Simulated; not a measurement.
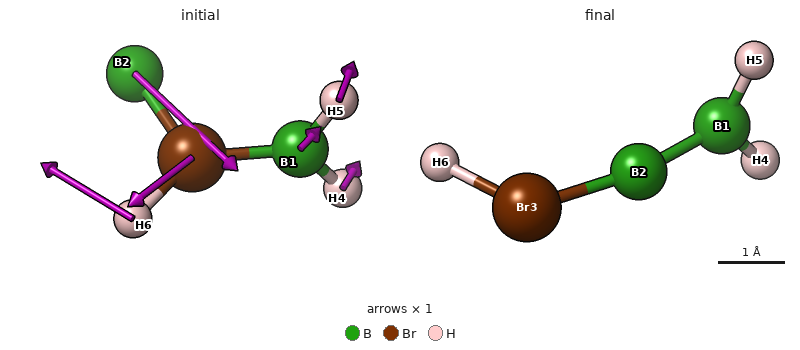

The structure of B2H3Br before (left) and after (right) a relaxation, at one scale. The purple arrows give the displacements, at their true length.

Style: ball-and-stick. Shown from a free direction.

All numbers below come from RKS PBE-D4/def2-SVP. Settings: force threshold 0.03 eV/Å; at most 250 steps.

> Describe what moved and what it gained.

The largest move after the best rigid fit is that of B2, 2.60 Å. By element the largest moves are B 2.60 Å, H 1.89 Å, Br 1.43 Å. Among the contacts that change: B1–Br3 1.645 → 3.379 Å, B1–B2 2.968 → 1.577 Å, Br3–H6 1.510 → 1.710 Å, B2–Br3 1.919 → 1.832 Å. New bonds form: B1–B2 (2.97 → 1.58 Å). Bonds break: B1–Br3 (1.64 → 3.38 Å). Bond angles that change, for instance: B2–Br3–H6 116.2° → 119.4°. The energy falls by 5.311 eV in 23 accepted moves (25 points after the start). Largest force component: 8.8 eV/Å at the start, 0.026 eV/Å at the end. The line search rejected the trial steps at points 20, 23 of the run, counted from 0. The run took 39 s on 2 threads of Intel Xeon Platinum 8259CL @ 2.50GHz (shared host).
